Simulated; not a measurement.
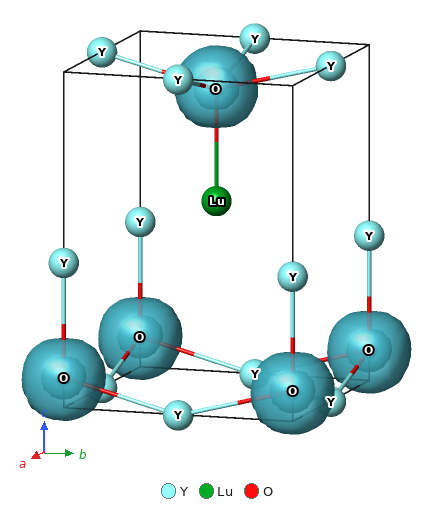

*Y₃LuO₂. Isosurface of the electron localisation function at 0.75 (cyan), seen slightly off an axis. Core shells and regions of very low density are left out. Sticks mark near contacts.*

Space group P4mm; a structure generated by program, which may or may not match a known phase.

Level of theory: DFT PBE, scalar-relativistic, plane waves, PAW.

In a PAW calculation such maps are meaningful between the atoms, not at the nuclei.

Input file:

```
crystal:
  lattice:
    - [4.5542616798, 0.0, 0.0]
    - [0.0, 4.5542616798, 0.0]
    - [0.0, 0.0, 6.4384723686]
  atoms:
    - { symbol: "Y", position: [0.5, 0.0, 0.9976655736] }
    - { symbol: "Y", position: [0.0, 0.5, 0.9976655736] }
    - { symbol: "Y", position: [0.0, 0.0, 0.4311425943] }
    - { symbol: Lu, position: [0.5, 0.5, 0.5746705177] }
    - { symbol: O, position: [0.5, 0.5, 0.9093822373] }
    - { symbol: O, position: [0.0, 0.0, 0.0894735334] }
basis:
  ecutwfc: 420
kpoints:
  mp_grid: { grid: [8, 8, 6] }
  band_path:
    path:
      - [[0.0, 0.0, 0.0], [0.0, 0.5, 0.0], [0.5, 0.5, 0.0], [0.0, 0.0, 0.0], [0.0, 0.0, 0.5], [0.0, 0.5, 0.5], [0.5, 0.5, 0.5], [0.0, 0.0, 0.5]]
      - [[0.0, 0.5, 0.0], [0.0, 0.5, 0.5]]
      - [[0.5, 0.5, 0.0], [0.5, 0.5, 0.5]]
    npoints: 14
hamiltonian:
  xc: pbe
scf:
  occupations: { method: gaussian, width: 0.1 }
  n_extra_bands: 15
output:
  forces: true
  stress: true
  eigenvalues: true
  populations: true
  dos: { projected: true, de: 0.02, nscf_kmesh: { grid: [10, 10, 8] } }
  bader: true
  write_density: true
  write_potential: true
  elf: true
  volumetric_format: npy
```

Run with:

```sh
dft run input.yaml --threads 1 --pin off --max-ram 2560MiB --backend cpu --events-out ev --progress --plain --runs-dir out
```

Below, planes, directions and counts refer to the conventional cell (a = 4.55 Å, b = 4.55 Å, c = 6.44 Å, α = 90.00°, β = 90.00°, γ = 90.00°).

What do the ELF domains correspond to?

Answer. The surface consists of two regions wrapped around O (the valence shell of each), counted in one cell of 6 atoms. Any copies at cell faces, edges or corners count once.

Values along some short contacts:
Lu–O (2.16 Å): the ELF peaks at about 0.85 in the valence shell of O, 0.6 Å from its nucleus, and drops to about 0.15 between the two atoms; no shared electron pair shows on this line. Y–O (2.20 Å): the ELF peaks at about 0.85 in the valence shell of O, 0.6 Å from its nucleus, and drops to about 0.20 between the two atoms; no shared electron pair shows on this line.

Time and hardware: the PBE single point behind this (6 atoms in its input) took 1.9 min on one thread of Intel Xeon Gold 6455B (Sapphire Rapids), with a peak memory of 0.81 GiB. The host was shared with other jobs. The program was a development build.
